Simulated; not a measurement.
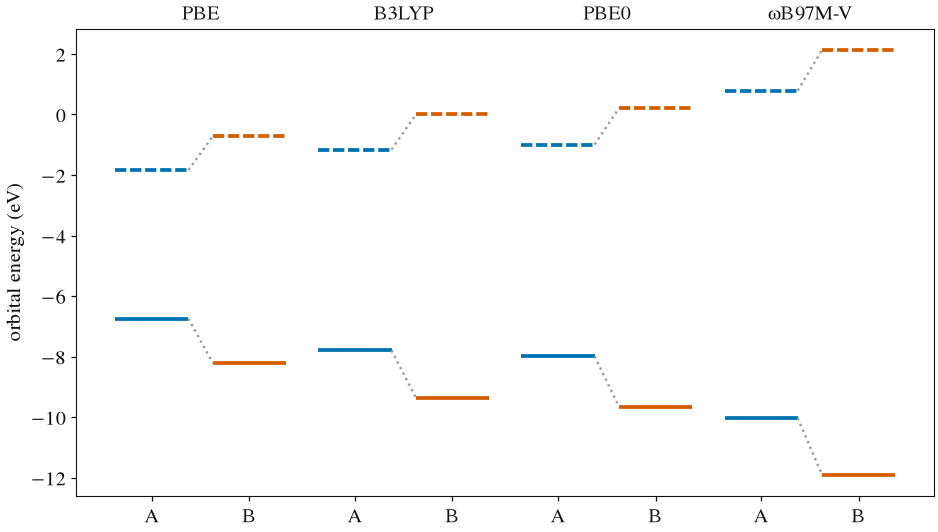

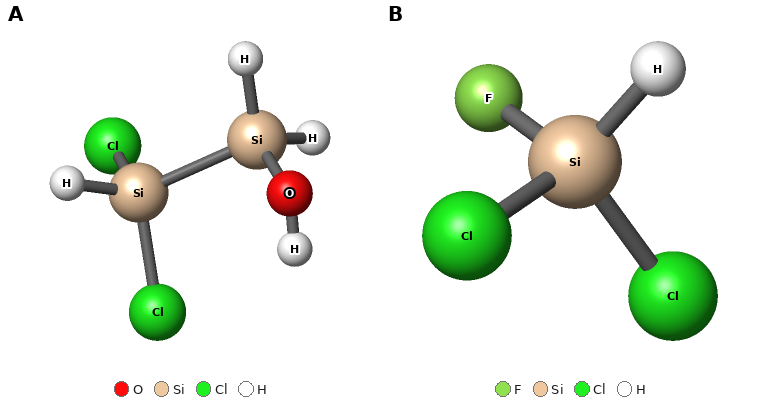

One change: A, Si₂H₄OCl₂ (SMILES O[SiH2][SiH](Cl)Cl), becomes B, SiHCl₂F (SMILES F[SiH](Cl)Cl). SiH₃O (bound through Si) on Si is replaced by F. HOMO (solid) and LUMO (dashed) computed in def2-TZVPP at PBE0-D4/def2-TZVP geometries, both minima by their frequencies, gas phase. Empty levels above zero depend strongly on the basis.

What does the change do to HOMO and LUMO?

Answer. PBE: the HOMO falls by 1.47 eV, the LUMO rises by 1.11 eV, and the separation goes from 4.91 to 7.49 eV. B3LYP: the HOMO falls by 1.56 eV, the LUMO rises by 1.16 eV, and the separation goes from 6.64 to 9.36 eV. PBE0: the HOMO falls by 1.67 eV, the LUMO rises by 1.21 eV, and the separation goes from 6.99 to 9.87 eV. ωB97M-V: the HOMO falls by 1.87 eV, the LUMO rises by 1.34 eV, and the separation goes from 10.82 to 14.03 eV.

Do the functionals agree on the effect?

Answer. They agree on the direction for both levels; the HOMO shift lies between −1.87 and −1.47 eV and the LUMO shift between 1.11 and 1.34 eV, while the separations themselves differ by up to 6.5 eV between functionals.

Caveats: one conformer of each flexible molecule.
